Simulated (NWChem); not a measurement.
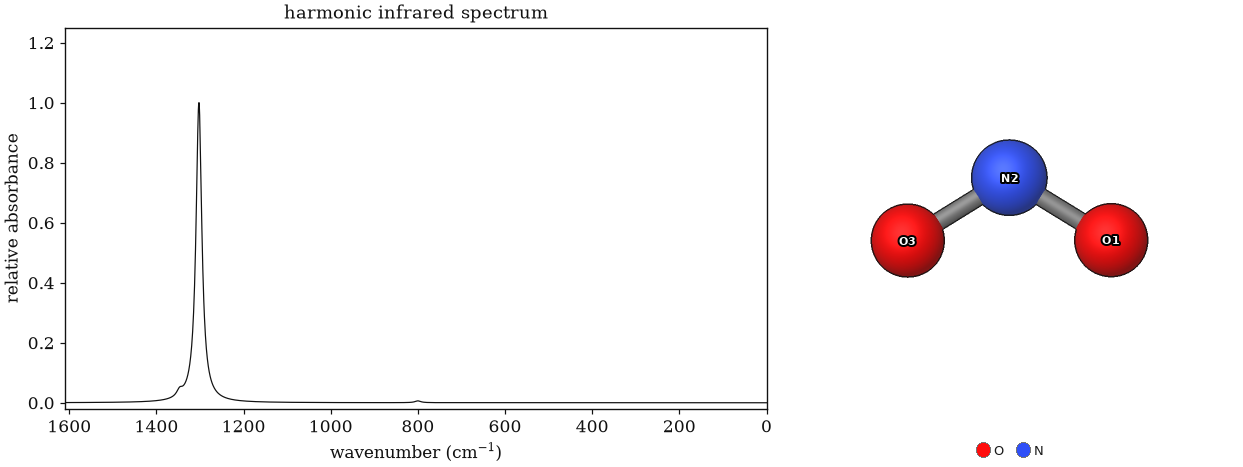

Infrared spectrum of NO₂⁻ (nitrite), SMILES O=N[O-]. Unscaled harmonic wavenumbers and double-harmonic intensities, M06-L/6-311+G(d,p) (dispersion D3(0)), NWChem, at a geometry relaxed at this level, isolated molecule. Lorentzian lines of 16 cm⁻¹ full width. Close modes add up in the curve.

Q: List the modes.

A:
| cm⁻¹ | km/mol |
| --- | --- |
| 800.0 | 4.1 |
| 1302.5 | 678.6 |
| 1346.8 | 14.3 |

The NWChem run behind this (3 atoms in its input) needed 38 s of wall time on one thread of AMD EPYC 7R43 (Zen 3). Command: `nwchem no22.nw > no22.out`. The host was shared, so the time is rough.
